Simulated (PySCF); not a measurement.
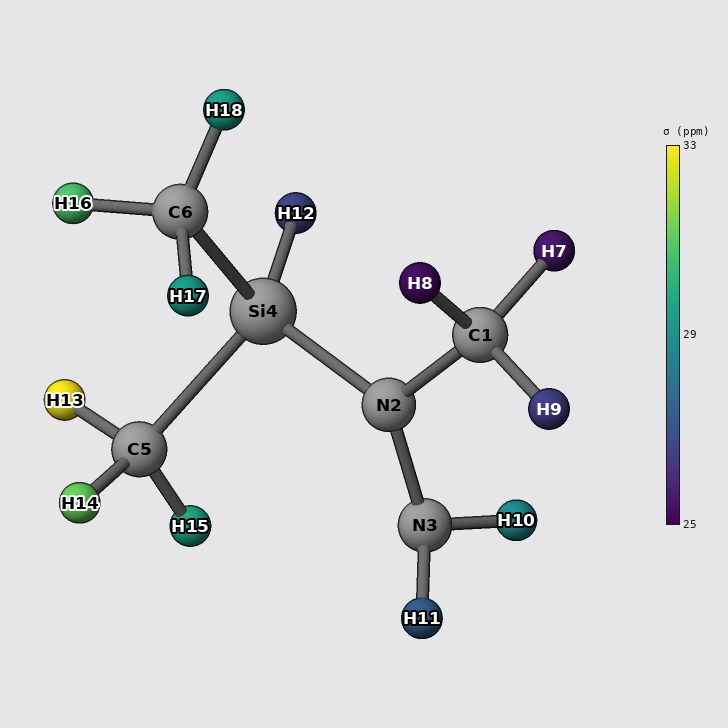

Atoms are coloured by their isotropic NMR shieldings (H only, the others grey). Geometry: a distorted geometry made from a computed GFN2-xTB structure, not a minimum. Level of theory: GIAO PBE0/pcSseg-1 NMR shielding, non-relativistic, gas phase (PySCF 2.14.0).

Which H atom is the most shielded (lowest chemical shift)?

H13 (32.85 ppm).

Which H atom is the least shielded (highest chemical shift)?

H8 (25.30 ppm).

How wide is the range of H shifts?

7.55 ppm.

List the isotropic NMR shieldings of the H atoms.

```csv
atom,σ (ppm)
H7,25.51
H8,25.30
H9,26.52
H10,28.80
H11,27.37
H12,26.66
H13,32.85
H14,31.13
H15,29.81
H16,30.76
H17,29.41
H18,29.47
```

The PBE0/pcSseg-1 NMR shielding run behind this (18 atoms in its input) took 64 s of wall time on one thread (processor not recorded).
